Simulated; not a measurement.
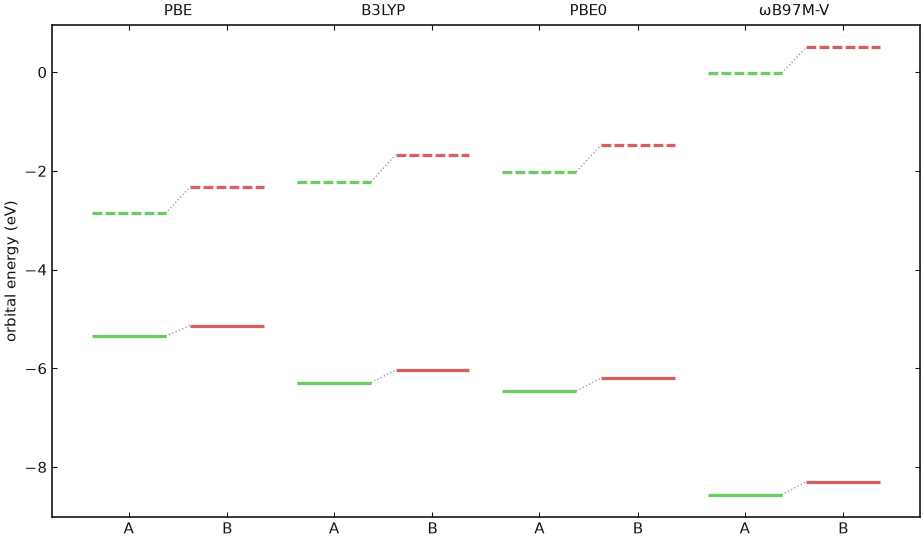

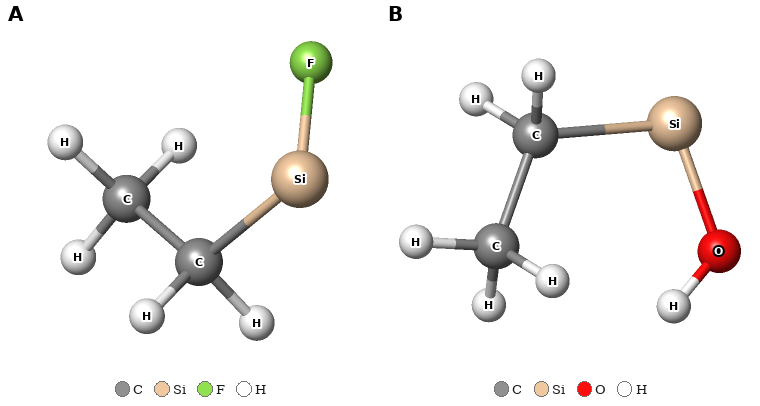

One change: A, C₂H₅FSi (SMILES CC[Si]F), becomes B, C₂H₆OSi (SMILES CC[Si]O). F on Si is replaced by OH. HOMO (solid) and LUMO (dashed) computed in def2-TZVPP at PBE0-D4/def2-TZVP geometries, both minima by their frequencies, gas phase. Empty levels above zero depend strongly on the basis.

> What does the change do to HOMO and LUMO?

PBE: the HOMO rises by 0.21 eV, the LUMO rises by 0.54 eV, and the separation goes from 2.48 to 2.81 eV. B3LYP: the HOMO rises by 0.26 eV, the LUMO rises by 0.55 eV, and the separation goes from 4.07 to 4.36 eV. PBE0: the HOMO rises by 0.26 eV, the LUMO rises by 0.54 eV, and the separation goes from 4.44 to 4.72 eV. ωB97M-V: the HOMO rises by 0.27 eV, the LUMO rises by 0.52 eV, and the separation goes from 8.55 to 8.80 eV.

> Do the functionals agree on the effect?

They agree on the direction for both levels; the HOMO shift lies between 0.21 and 0.27 eV and the LUMO shift between 0.52 and 0.55 eV, while the separations themselves differ by up to 6.1 eV between functionals.

Note: one conformer of each flexible molecule.
